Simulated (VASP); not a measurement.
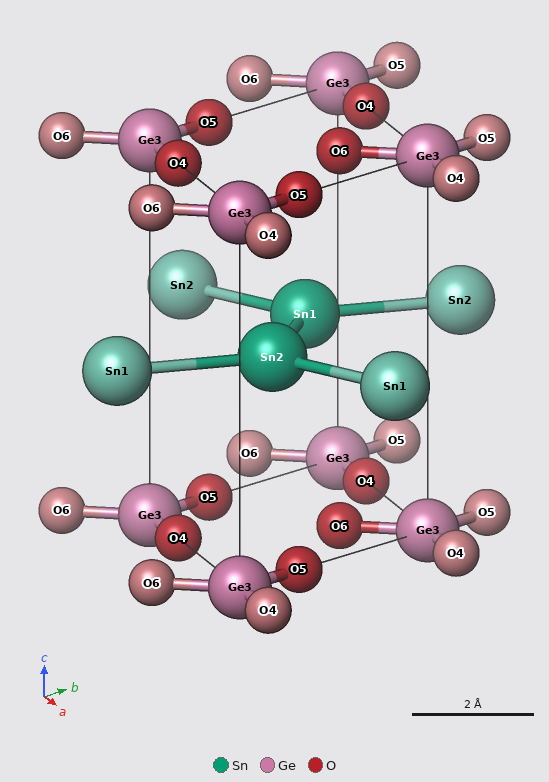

**Figure 1.** The structure as given in the input (ball-and-stick view of the cell of the calculation, seen slightly off an axis; neighbours outside the cell are drawn fainter; atoms are numbered from 1 in the order of the input).

# Geometry relaxation of Sn2GeO3 (part 1 of 8)

The run: geometry relaxation of Sn2GeO3 (P-62m, 6 atoms in the cell). Method and program: Kohn-Sham DFT of a periodic cell, PBE, VASP PAW PBE potentials, recommended, no spin polarisation (VASP 6.6.1).

The structure was built on a prototype by a generator; it need not be a known phase. The run did not end well.

OSZICAR:
```
N       E                     dE             d eps       ncg     rms          rms(c)
DAV:   1     0.711007223849E+03    0.71101E+03   -0.30531E+04   664   0.299E+03
DAV:   2     0.983854792244E+02   -0.61262E+03   -0.59421E+03   616   0.756E+02
DAV:   3    -0.259679423874E+02   -0.12435E+03   -0.12181E+03   652   0.246E+02
DAV:   4    -0.352181195372E+02   -0.92502E+01   -0.91898E+01   640   0.758E+01
DAV:   5    -0.355112256122E+02   -0.29311E+00   -0.29284E+00   624   0.133E+01    0.188E+01
RMM:   6    -0.235441248644E+02    0.11967E+02   -0.29617E+01   656   0.225E+01    0.703E+00
RMM:   7    -0.233710946932E+02    0.17303E+00   -0.24127E+00   700   0.678E+00    0.384E+00
RMM:   8    -0.233855855155E+02   -0.14491E-01   -0.10806E+00   684   0.532E+00    0.455E+00
RMM:   9    -0.231992160197E+02    0.18637E+00   -0.30063E-01   680   0.309E+00    0.132E+00
RMM:  10    -0.231805391551E+02    0.18677E-01   -0.83630E-02   832   0.154E+00    0.445E-01
RMM:  11    -0.231824409494E+02   -0.19018E-02   -0.31104E-02   752   0.813E-01    0.169E-01
RMM:  12    -0.231854795143E+02   -0.30386E-02   -0.10875E-02   694   0.430E-01    0.301E-01
RMM:  13    -0.231846251753E+02    0.85434E-03   -0.59960E-03   633   0.280E-01    0.127E-01
RMM:  14    -0.231846462955E+02   -0.21120E-04   -0.27695E-03   600   0.190E-01    0.405E-02
RMM:  15    -0.231848152921E+02   -0.16900E-03   -0.18016E-03   520   0.128E-01    0.278E-02
RMM:  16    -0.231848828602E+02   -0.67568E-04   -0.90964E-04   475   0.982E-02
   1 F= -.23184883E+02 E0= -.23140282E+02  d E =-.231849E+02
       N       E                     dE             d eps       ncg     rms          rms(c)
DAV:   1    -0.390926359074E+02   -0.15908E+02   -0.61230E+03   672   0.181E+03    0.662E+01
RMM:   2     0.127564049991E+02    0.51849E+02   -0.11652E+03   839   0.235E+02    0.326E+01
RMM:   3    -0.524960396850E+01   -0.18006E+02   -0.55985E+02   723   0.178E+02    0.177E+01
RMM:   4    -0.721552908153E+01   -0.19659E+01   -0.11270E+02   740   0.726E+01    0.132E+01
RMM:   5    -0.113617246402E+02   -0.41462E+01   -0.10557E+02   728   0.541E+01    0.146E+01
RMM:   6    -0.831266849089E+01    0.30491E+01   -0.50741E+01   692   0.467E+01    0.275E+00
RMM:   7    -0.131081376715E+02   -0.47955E+01   -0.40616E+01   792   0.233E+01    0.428E+00
RMM:   8    -0.202409133596E+02   -0.71328E+01   -0.39411E+01   773   0.214E+01    0.104E+01
RMM:   9    -0.233934870198E+02   -0.31526E+01   -0.30046E+01   808   0.148E+01    0.124E+01
RMM:  10    -0.259345118604E+02   -0.25410E+01   -0.20567E+01   840   0.109E+01    0.144E+01
RMM:  11    -0.259399368631E+02   -0.54250E-02   -0.81438E+00   819   0.802E+00    0.147E+01
RMM:  12    -0.258892418055E+02    0.50695E-01   -0.25004E+00   810   0.569E+00    0.148E+01
RMM:  13    -0.257737701664E+02    0.11547E+00   -0.85846E-01   722   0.469E+00    0.149E+01
RMM:  14    -0.260878478067E+02   -0.31408E+00   -0.17400E+00   752   0.501E+00    0.155E+01
RMM:  15    -0.253698872601E+02    0.71796E+00   -0.24731E+00   758   0.398E+00    0.154E+01
RMM:  16    -0.235187525286E+02    0.18511E+01   -0.23685E+00   798   0.442E+00    0.143E+01
RMM:  17    -0.236645121598E+02   -0.14576E+00   -0.79502E-01   741   0.283E+00    0.143E+01
RMM:  18    -0.237823233975E+02   -0.11781E+00   -0.44366E-01   680   0.225E+00    0.144E+01
RMM:  19    -0.238532186694E+02   -0.70895E-01   -0.28482E-01   630   0.204E+00    0.145E+01
RMM:  20    -0.238886306852E+02   -0.35412E-01   -0.71248E-01   676   0.207E+00    0.145E+01
RMM:  21    -0.244011542814E+02   -0.51252E+00   -0.55879E-01   714   0.220E+00    0.147E+01
RMM:  22    -0.244600536816E+02   -0.58899E-01   -0.13201E+00   666   0.201E+00    0.148E+01
RMM:  23    -0.244358664022E+02    0.24187E-01   -0.17783E+00   724   0.208E+00    0.147E+01
RMM:  24    -0.245769928999E+02   -0.14113E+00   -0.25611E+00   765   0.213E+00    0.148E+01
RMM:  25    -0.238886195725E+02    0.68837E+00   -0.27520E+00   904   0.301E+00    0.145E+01
RMM:  26    -0.183769303565E+02    0.55117E+01   -0.58530E+00  1040   0.829E+00    0.989E+00
RMM:  27    -0.180916147756E+02    0.28532E+00   -0.16151E+00   839   0.345E+00    0.902E+00
RMM:  28    -0.181637094213E+02   -0.72095E-01   -0.46634E-01   707   0.216E+00    0.883E+00
RMM:  29    -0.180953424379E+02    0.68367E-01   -0.50983E-01   717   0.185E+00    0.848E+00
RMM:  30    -0.178699425737E+02    0.22540E+00   -0.56591E-01   911   0.265E+00    0.806E+00
RMM:  31    -0.175818944651E+02    0.28805E+00   -0.72815E-01   919   0.311E+00    0.734E+00
RMM:  32    -0.171070908062E+02    0.47480E+00   -0.60266E-01   935   0.290E+00    0.653E+00
RMM:  33    -0.166917692493E+02    0.41532E+00   -0.65714E-01   837   0.244E+00    0.579E+00
RMM:  34    -0.163636553891E+02    0.32811E+00   -0.64448E-01   845   0.240E+00    0.489E+00
RMM:  35    -0.163858326763E+02   -0.22177E-01   -0.19240E-01   662   0.166E+00    0.479E+00
RMM:  36    -0.160427563288E+02    0.34308E+00   -0.90882E-01   859   0.272E+00    0.326E+00
RMM:  37    -0.159887048035E+02    0.54052E-01   -0.55827E-01   809   0.216E+00    0.256E+00
RMM:  38    -0.158880588933E+02    0.10065E+00   -0.67350E-01   879   0.245E+00    0.164E+00
RMM:  39    -0.158907486433E+02   -0.26898E-02   -0.68058E-01   813   0.217E+00    0.103E+00
RMM:  40    -0.159152104012E+02   -0.24462E-01   -0.37953E-01   750   0.166E+00    0.897E-01
RMM:  41    -0.159357800378E+02   -0.20570E-01   -0.30358E-01   817   0.158E+00    0.639E-01
RMM:  42    -0.159544527418E+02   -0.18673E-01   -0.30174E-01   698   0.135E+00    0.483E-01
RMM:  43    -0.160139291106E+02   -0.59476E-01   -0.50037E-01   748   0.165E+00    0.110E+00
RMM:  44    -0.160293612360E+02   -0.15432E-01   -0.18708E-01   694   0.130E+00    0.105E+00
RMM:  45    -0.160551829531E+02   -0.25822E-01   -0.21881E-01   726   0.122E+00    0.938E-01
RMM:  46    -0.160947705328E+02   -0.39588E-01   -0.32740E-01   724   0.120E+00    0.736E-01
RMM:  47    -0.161331704724E+02   -0.38400E-01   -0.28777E-01   747   0.122E+00    0.957E-01
RMM:  48    -0.161700247908E+02   -0.36854E-01   -0.34375E-01   625   0.108E+00    0.989E-01
RMM:  49    -0.161998922951E+02   -0.29868E-01   -0.28195E-01   610   0.106E+00    0.103E+00
RMM:  50    -0.162215871619E+02   -0.21695E-01   -0.30442E-01   695   0.109E+00    0.757E-01
RMM:  51    -0.162503703193E+02   -0.28783E-01   -0.28720E-01   652   0.102E+00    0.673E-01
RMM:  52    -0.163078761792E+02   -0.57506E-01   -0.38339E-01   704   0.116E+00    0.733E-01
RMM:  53    -0.163439967933E+02   -0.36121E-01   -0.31722E-01   644   0.101E+00    0.797E-01
RMM:  54    -0.163917762486E+02   -0.47779E-01   -0.41558E-01   720   0.113E+00    0.985E-01
RMM:  55    -0.164242767853E+02   -0.32501E-01   -0.32322E-01   593   0.968E-01    0.104E+00
RMM:  56    -0.164755836942E+02   -0.51307E-01   -0.43144E-01   623   0.936E-01    0.117E+00
RMM:  57    -0.164436546498E+02    0.31929E-01   -0.37579E-01   804   0.135E+00    0.904E-01
RMM:  58    -0.164722530253E+02   -0.28598E-01   -0.36998E-01   666   0.968E-01    0.875E-01
RMM:  59    -0.164968019924E+02   -0.24549E-01   -0.37299E-01   702   0.101E+00    0.765E-01
RMM:  60    -0.165319916545E+02   -0.35190E-01   -0.26447E-01   678   0.937E-01
   2 F= -.16531992E+02 E0= -.16520500E+02  d E =0.665289E+01
       N       E                     dE             d eps       ncg     rms          rms(c)
DAV:   1    -0.227298059428E+02   -0.62330E+01   -0.38556E+02   604   0.134E+02    0.154E+01
RMM:   2    -0.219184048248E+02    0.81140E+00   -0.32921E+01   682   0.374E+01    0.851E+00
RMM:   3    -0.198397663230E+02    0.20786E+01   -0.43596E+00   721   0.137E+01    0.406E+00
RMM:   4    -0.200220232349E+02   -0.18226E+00   -0.30763E+00   703   0.111E+01    0.564E+00
RMM:   5    -0.196083275741E+02    0.41370E+00   -0.12322E+00   746   0.537E+00    0.220E+00
RMM:   6    -0.195922159154E+02    0.16112E-01   -0.39642E-01   795   0.282E+00    0.121E+00
RMM:   7    -0.196080631111E+02   -0.15847E-01   -0.31886E-01   774   0.203E+00    0.508E-01
RMM:   8    -0.196241775880E+02   -0.16114E-01   -0.17013E-01   820   0.115E+00    0.238E-01
RMM:   9    -0.196374672749E+02   -0.13290E-01   -0.11233E-01   730   0.781E-01    0.508E-01
RMM:  10    -0.196451957900E+02   -0.77285E-02   -0.10401E-01   687   0.610E-01    0.161E-01
RMM:  11    -0.196547629099E+02   -0.95671E-02   -0.95063E-02   639   0.505E-01    0.370E-02
RMM:  12    -0.196618156520E+02   -0.70527E-02   -0.68439E-02   557   0.435E-01    0.458E-02
RMM:  13    -0.196691908202E+02   -0.73752E-02   -0.73251E-02   539   0.394E-01    0.206E-02
RMM:  14    -0.196749870388E+02   -0.57962E-02   -0.57157E-02   529   0.354E-01    0.330E-02
RMM:  15    -0.196808260794E+02   -0.58390E-02   -0.57990E-02   497   0.322E-01    0.363E-02
RMM:  16    -0.196856753836E+02   -0.48493E-02   -0.47653E-02   498   0.304E-01    0.670E-02
RMM:  17    -0.196906302304E+02   -0.49548E-02   -0.49162E-02   421   0.287E-01    0.869E-02
RMM:  18    -0.196947818872E+02   -0.41517E-02   -0.41172E-02   426   0.272E-01    0.994E-02
RMM:  19    -0.196990548430E+02   -0.42730E-02   -0.42554E-02   383   0.260E-01    0.113E-01
RMM:  20    -0.197026060299E+02   -0.35512E-02   -0.35167E-02   370   0.251E-01    0.129E-01
RMM:  21    -0.197062668390E+02   -0.36608E-02   -0.36332E-02   453   0.245E-01    0.149E-01
RMM:  22    -0.197093266247E+02   -0.30598E-02   -0.30423E-02   420   0.238E-01    0.165E-01
RMM:  23    -0.197123764026E+02   -0.30498E-02   -0.31307E-02   503   0.237E-01    0.160E-01
RMM:  24    -0.197148905135E+02   -0.25141E-02   -0.25415E-02   439   0.219E-01    0.161E-01
RMM:  25    -0.197175026573E+02   -0.26121E-02   -0.25730E-02   382   0.224E-01    0.183E-01
RMM:  26    -0.197197791066E+02   -0.22764E-02   -0.22748E-02   420   0.215E-01    0.196E-01
RMM:  27    -0.197222496498E+02   -0.24705E-02   -0.24906E-02   330   0.201E-01    0.210E-01
RMM:  28    -0.197241658249E+02   -0.19162E-02   -0.19226E-02   355   0.198E-01    0.225E-01
RMM:  29    -0.197260219655E+02   -0.18561E-02   -0.18644E-02   355   0.203E-01    0.238E-01
RMM:  30    -0.197276931087E+02   -0.16711E-02   -0.16890E-02   338   0.191E-01    0.247E-01
RMM:  31    -0.197292512591E+02   -0.15582E-02   -0.15737E-02   368   0.194E-01    0.258E-01
RMM:  32    -0.197306917975E+02   -0.14405E-02   -0.14542E-02   321   0.186E-01    0.269E-01
RMM:  33    -0.197320315163E+02   -0.13397E-02   -0.13500E-02   347   0.185E-01    0.278E-01
RMM:  34    -0.197332605780E+02   -0.12291E-02   -0.12500E-02   330   0.178E-01    0.286E-01
RMM:  35    -0.197344037575E+02   -0.11432E-02   -0.11579E-02   355   0.181E-01    0.294E-01
RMM:  36    -0.197354745912E+02   -0.10708E-02   -0.10831E-02   322   0.175E-01    0.303E-01
RMM:  37    -0.197364618097E+02   -0.98722E-03   -0.10071E-02   324   0.177E-01    0.310E-01
RMM:  38    -0.197373770436E+02   -0.91523E-03   -0.95153E-03   350   0.184E-01    0.316E-01
RMM:  39    -0.197382323250E+02   -0.85528E-03   -0.87413E-03   345   0.173E-01    0.323E-01
RMM:  40    -0.197390884056E+02   -0.85608E-03   -0.87880E-03   316   0.173E-01    0.331E-01
RMM:  41    -0.197398320169E+02   -0.74361E-03   -0.78155E-03   328   0.173E-01    0.336E-01
RMM:  42    -0.197405775462E+02   -0.74553E-03   -0.77422E-03   316   0.172E-01    0.342E-01
RMM:  43    -0.197412408225E+02   -0.66328E-03   -0.70785E-03   350   0.178E-01    0.348E-01
RMM:  44    -0.197418780317E+02   -0.63721E-03   -0.66865E-03   297   0.159E-01    0.353E-01
RMM:  45    -0.197424918092E+02   -0.61378E-03   -0.63614E-03   356   0.169E-01    0.357E-01
RMM:  46    -0.197431003134E+02   -0.60850E-03   -0.62527E-03   320   0.163E-01    0.363E-01
RMM:  47    -0.197436432412E+02   -0.54293E-03   -0.59744E-03   316   0.154E-01    0.365E-01
RMM:  48    -0.197442159842E+02   -0.57274E-03   -0.59198E-03   327   0.157E-01    0.370E-01
RMM:  49    -0.197447598071E+02   -0.54382E-03   -0.56286E-03   316   0.155E-01    0.375E-01
RMM:  50    -0.197453109027E+02   -0.55110E-03   -0.58184E-03   324   0.155E-01    0.379E-01
RMM:  51    -0.197458168334E+02   -0.50593E-03   -0.52454E-03   298   0.149E-01    0.383E-01
RMM:  52    -0.197463189364E+02   -0.50210E-03   -0.52734E-03   329   0.157E-01    0.387E-01
RMM:  53    -0.197468147450E+02   -0.49581E-03   -0.51111E-03   305   0.150E-01    0.392E-01
RMM:  54    -0.197472856557E+02   -0.47091E-03   -0.49637E-03   308   0.150E-01    0.395E-01
RMM:  55    -0.197477427225E+02   -0.45707E-03   -0.47913E-03   333   0.151E-01    0.398E-01
RMM:  56    -0.197482040172E+02   -0.46129E-03   -0.47800E-03   300   0.147E-01    0.402E-01
RMM:  57    -0.197485488017E+02   -0.34478E-03   -0.47392E-03   450   0.158E-01    0.395E-01
RMM:  58    -0.197489957238E+02   -0.44692E-03   -0.45422E-03   316   0.146E-01    0.398E-01
RMM:  59    -0.197494366956E+02   -0.44097E-03   -0.45531E-03   307   0.151E-01    0.402E-01
RMM:  60    -0.197498327649E+02   -0.39607E-03   -0.44793E-03   329   0.152E-01
   3 F= -.19749833E+02 E0= -.19690598E+02  d E =0.343505E+01
       N       E                     dE             d eps       ncg     rms          rms(c)
DAV:   1    -0.239704410176E+02   -0.42210E+01   -0.23743E+02   580   0.109E+02    0.122E+01
RMM:   2    -0.230114470318E+02    0.95899E+00   -0.16164E+01   687   0.301E+01    0.782E+00
RMM:   3    -0.217204540922E+02    0.12910E+01   -0.17984E+00   726   0.107E+01    0.395E+00
RMM:   4    -0.213683695757E+02    0.35208E+00   -0.78735E-01   730   0.731E+00    0.124E+00
RMM:   5    -0.213534618936E+02    0.14908E-01   -0.27723E-01   795   0.326E+00    0.601E-01
RMM:   6    -0.213656993973E+02   -0.12238E-01   -0.15362E-01   791   0.244E+00    0.670E-01
RMM:   7    -0.213706680901E+02   -0.49687E-02   -0.98721E-02   808   0.120E+00    0.157E-01
RMM:   8    -0.213799423763E+02   -0.92743E-02   -0.84402E-02   827   0.752E-01    0.712E-02
RMM:   9    -0.213891272191E+02   -0.91848E-02   -0.83677E-02   689   0.475E-01    0.353E-02
RMM:  10    -0.213975859195E+02   -0.84587E-02   -0.75825E-02   627   0.357E-01    0.319E-02
RMM:  11    -0.214061095532E+02   -0.85236E-02   -0.77200E-02   588   0.292E-01    0.451E-02
RMM:  12    -0.214142554906E+02   -0.81459E-02   -0.73674E-02   562   0.276E-01    0.607E-02
RMM:  13    -0.214222941852E+02   -0.80387E-02   -0.73896E-02   507   0.235E-01    0.696E-02
RMM:  14    -0.214301407420E+02   -0.78466E-02   -0.71935E-02   506   0.223E-01    0.784E-02
RMM:  15    -0.214380640377E+02   -0.79233E-02   -0.73228E-02   439   0.205E-01    0.947E-02
RMM:  16    -0.214457910716E+02   -0.77270E-02   -0.71721E-02   399   0.194E-01    0.106E-01
RMM:  17    -0.214535562264E+02   -0.77652E-02   -0.72412E-02   370   0.189E-01    0.121E-01
RMM:  18    -0.214611253406E+02   -0.75691E-02   -0.70649E-02   355   0.189E-01    0.135E-01
RMM:  19    -0.214685154608E+02   -0.73901E-02   -0.69261E-02   351   0.184E-01    0.147E-01
RMM:  20    -0.214755617500E+02   -0.70463E-02   -0.66009E-02   363   0.192E-01    0.160E-01
RMM:  21    -0.214822968241E+02   -0.67351E-02   -0.63309E-02   350   0.193E-01    0.173E-01
RMM:  22    -0.214885902155E+02   -0.62934E-02   -0.59200E-02   371   0.186E-01    0.184E-01
RMM:  23    -0.214946220817E+02   -0.60319E-02   -0.56946E-02   347   0.205E-01    0.196E-01
RMM:  24    -0.215002177392E+02   -0.55957E-02   -0.52992E-02   364   0.190E-01    0.206E-01
RMM:  25    -0.215057710869E+02   -0.55533E-02   -0.52771E-02   334   0.179E-01    0.218E-01
RMM:  26    -0.215108172098E+02   -0.50461E-02   -0.47745E-02   359   0.177E-01    0.228E-01
RMM:  27    -0.215158770685E+02   -0.50599E-02   -0.48240E-02   336   0.166E-01    0.239E-01
RMM:  28    -0.215204598599E+02   -0.45828E-02   -0.43535E-02   328   0.165E-01    0.248E-01
RMM:  29    -0.215250427515E+02   -0.45829E-02   -0.43815E-02   339   0.166E-01    0.259E-01
RMM:  30    -0.215291161488E+02   -0.40734E-02   -0.38763E-02   321   0.171E-01    0.268E-01
RMM:  31    -0.215332543398E+02   -0.41382E-02   -0.39678E-02   323   0.166E-01    0.277E-01
RMM:  32    -0.215370513840E+02   -0.37970E-02   -0.36338E-02   328   0.158E-01    0.287E-01
RMM:  33    -0.215408178095E+02   -0.37664E-02   -0.36193E-02   327   0.151E-01    0.296E-01
RMM:  34    -0.215442616637E+02   -0.34439E-02   -0.33044E-02   318   0.146E-01    0.304E-01
RMM:  35    -0.215476610924E+02   -0.33994E-02   -0.32770E-02   316   0.145E-01    0.312E-01
RMM:  36    -0.215507542599E+02   -0.30932E-02   -0.29809E-02   329   0.151E-01    0.320E-01
RMM:  37    -0.215537880771E+02   -0.30338E-02   -0.29363E-02   310   0.144E-01    0.328E-01
RMM:  38    -0.215565114102E+02   -0.27233E-02   -0.26347E-02   326   0.151E-01    0.335E-01
RMM:  39    -0.215591404240E+02   -0.26290E-02   -0.25638E-02   311   0.143E-01    0.342E-01
RMM:  40    -0.215614248580E+02   -0.22844E-02   -0.22245E-02   326   0.138E-01    0.348E-01
RMM:  41    -0.215636486298E+02   -0.22238E-02   -0.21800E-02   322   0.146E-01    0.354E-01
RMM:  42    -0.215655806084E+02   -0.19320E-02   -0.19051E-02   323   0.138E-01    0.359E-01
RMM:  43    -0.215675094422E+02   -0.19288E-02   -0.18999E-02   312   0.136E-01    0.366E-01
RMM:  44    -0.215692143571E+02   -0.17049E-02   -0.16719E-02   311   0.129E-01    0.371E-01
RMM:  45    -0.215709103325E+02   -0.16960E-02   -0.16943E-02   319   0.131E-01    0.374E-01
RMM:  46    -0.215724231713E+02   -0.15128E-02   -0.14949E-02   324   0.123E-01    0.378E-01
RMM:  47    -0.215739375144E+02   -0.15143E-02   -0.15138E-02   309   0.126E-01    0.383E-01
RMM:  48    -0.215753356077E+02   -0.13981E-02   -0.13573E-02   303   0.121E-01    0.387E-01
RMM:  49    -0.215767923692E+02   -0.14568E-02   -0.14063E-02   309   0.122E-01    0.392E-01
RMM:  50    -0.215781591684E+02   -0.13668E-02   -0.13047E-02   331   0.126E-01    0.397E-01
RMM:  51    -0.215795317068E+02   -0.13725E-02   -0.13349E-02   306   0.119E-01    0.401E-01
RMM:  52    -0.215807556824E+02   -0.12240E-02   -0.12498E-02   446   0.127E-01    0.402E-01
RMM:  53    -0.215820635636E+02   -0.13079E-02   -0.12695E-02   315   0.120E-01    0.408E-01
RMM:  54    -0.215833040297E+02   -0.12405E-02   -0.12052E-02   357   0.124E-01    0.413E-01
RMM:  55    -0.215845356279E+02   -0.12316E-02   -0.12126E-02   324   0.120E-01    0.418E-01
RMM:  56    -0.215857092009E+02   -0.11736E-02   -0.11478E-02   316   0.114E-01    0.424E-01
RMM:  57    -0.215867048234E+02   -0.99562E-03   -0.11537E-02   393   0.118E-01    0.417E-01
RMM:  58    -0.215877716770E+02   -0.10669E-02   -0.10936E-02   340   0.115E-01    0.420E-01
RMM:  59    -0.215888920877E+02   -0.11204E-02   -0.10956E-02   317   0.113E-01    0.427E-01
RMM:  60    -0.215899608221E+02   -0.10687E-02   -0.10483E-02   356   0.115E-01
   4 F= -.21589961E+02 E0= -.21537759E+02  d E =0.159492E+01
       N       E                     dE             d eps       ncg     rms          rms(c)
DAV:   1    -0.342563356804E+02   -0.12667E+02   -0.10103E+03   596   0.224E+02    0.251E+01
RMM:   2    -0.280186585973E+02    0.62377E+01   -0.83695E+01   683   0.724E+01    0.107E+01
RMM:   3    -0.258948839632E+02    0.21238E+01   -0.11256E+01   740   0.270E+01    0.595E+00
RMM:   4    -0.251606866960E+02    0.73420E+00   -0.35755E+00   741   0.142E+01    0.205E+00
RMM:   5    -0.252141908811E+02   -0.53504E-01   -0.15339E+00   745   0.903E+00    0.160E+00
RMM:   6    -0.251862934923E+02    0.27897E-01   -0.38805E-01   846   0.437E+00    0.766E-01
RMM:   7    -0.252068047643E+02   -0.20511E-01   -0.27328E-01   741   0.289E+00    0.703E-01
RMM:   8    -0.252026801406E+02    0.41246E-02   -0.11506E-01   761   0.184E+00    0.157E-01
RMM:   9    -0.252109282233E+02   -0.82481E-02   -0.79638E-02   792   0.115E+00    0.293E-01
```

The PBE cell relaxation behind this (6 atoms in its input) lasted 8.1 min of wall time on 2 MPI ranks of Intel Xeon Platinum 8488C (Sapphire Rapids). Command: `mpirun -np 2 vasp_std > vasp.out`. The host was shared with other jobs.
